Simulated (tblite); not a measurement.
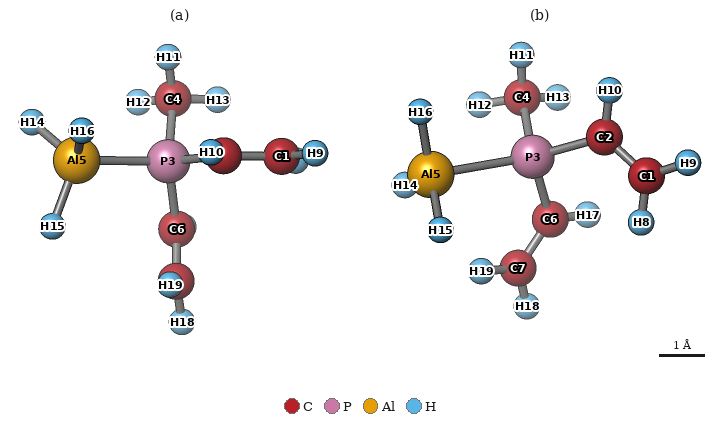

The structure of C5H12AlP before (left) and after (right) a relaxation, at one scale.

A ball-and-stick model, seen face on.

The calculation used GFN2-xTB geometry optimisation, gas phase in tblite. 

Summarise the run.

Answer. Over 261 geometry steps the energy falls by 19.8 kcal/mol. H10 moves most after the best rigid fit: 1.99 Å. Largest moves by element: H 1.99 Å, C 0.70 Å, Al 0.38 Å, P 0.31 Å. Near-neighbour distances that change, for instance: P3–Al5 2.294 → 2.487 Å, C2–P3 1.779 → 1.812 Å, C4–H13 1.120 → 1.089 Å, Al5–H15 1.598 → 1.571 Å. Bond angles that change, for instance: C2–P3–Al5 109.0° → 137.5°, P3–Al5–H14 109.1° → 92.9°, P3–Al5–H16 109.2° → 97.8°. Among other motions, groups turn about C2–P3 by about 80°, P3–Al5 by about 40°.

Cost: the GFN2-xTB geometry optimisation behind this (19 atoms in its input) took 2.1 s (wall time) on one thread of Arm Neoverse V1, with a peak memory of 0.18 GiB. The host was shared, so the time is rough.
